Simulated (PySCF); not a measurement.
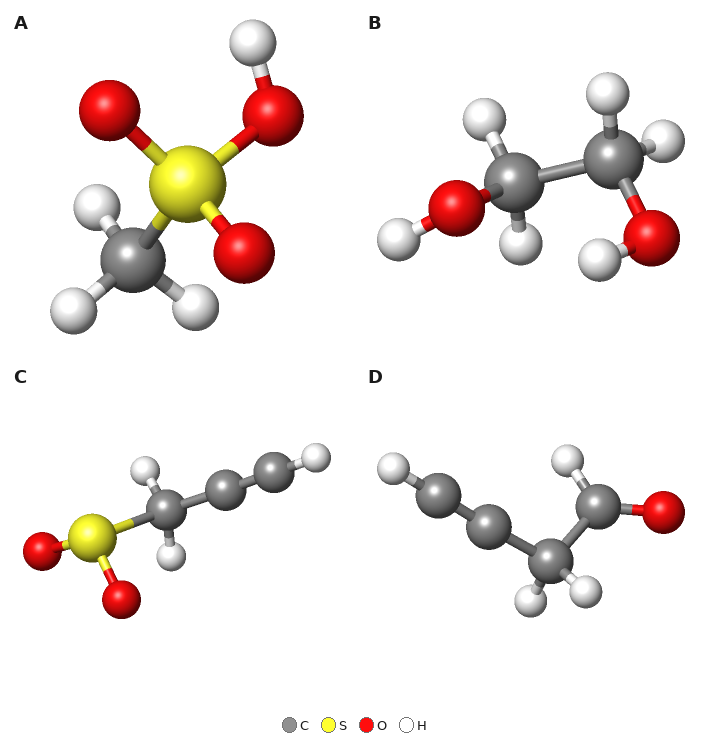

Source: calculation with PySCF.

**Which panel belongs to which SMILES?**
(1) OCCO
(2) C#CC[S@](=O)[O-]
(3) CS(=O)(=O)O
(4) C#CCC=O

A is (3), B is (1), C is (2), D is (4).

Timing: 4 timed runs behind this (inputs of 9 to 10 atoms) took 7.4 to 34 s of wall time each, on one thread (processor not recorded).
